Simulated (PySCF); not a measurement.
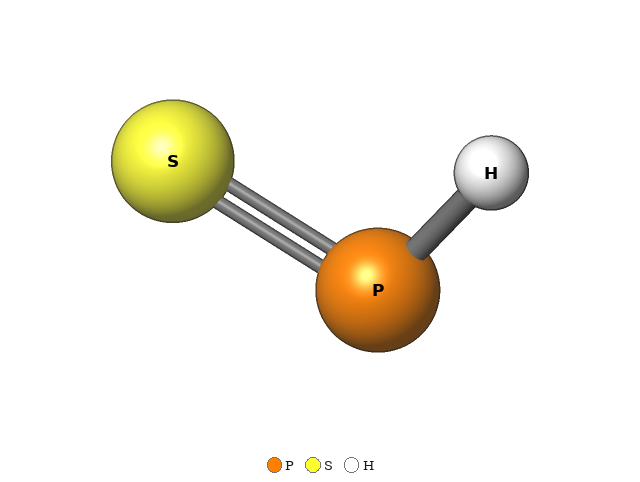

Computed geometry: PBE0-D3(BJ)/def2-SVP optimisation. No frequency run is at hand to confirm it as a minimum. Method: PBE0-D3(BJ)/def2-SVP, gas phase (PySCF 2.14.0).

Estimate the rotational constants.

Answer. 260.557, 8.347, 8.088 GHz.

Time and hardware: the PBE0-D3(BJ)/def2-SVP geometry optimisation behind this (3 atoms in its input) took 2.1 s (wall time) on one thread (processor not recorded).
